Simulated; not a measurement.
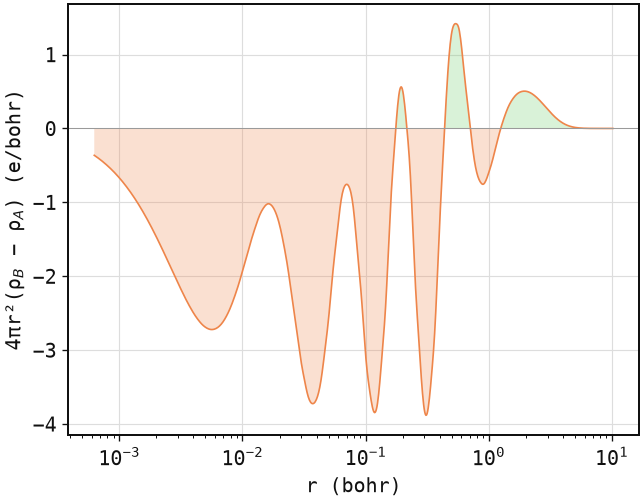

Two nuclei with the same 79 electrons, [Xe] 4f14 5d10 6s1 (high spin), were computed: Hg⁺; Tl²⁺. Theory: scalar-relativistic Kohn-Sham, LB94 model potential, spin-polarised, spherical densities, finite nucleus (computed with the in-house radial solver).

The plot shows the radial density of run B less that of run A; on the logarithmic r axis, areas aren't charges.

Q: Which run is A and which is B? Where does the charge move?

Answer: A is Tl²⁺; B is Hg⁺. B holds 1.1 electrons more than A where the difference is positive (most at r = 0.54 bohr) and 1.1 electrons fewer where it is negative (most at r = 0.31 bohr), with no net change. The larger nuclear charge draws every shell in.

Of two timed runs behind this, the shorter took 10 s of wall time and the longer 13 s, on one thread (processor not recorded).
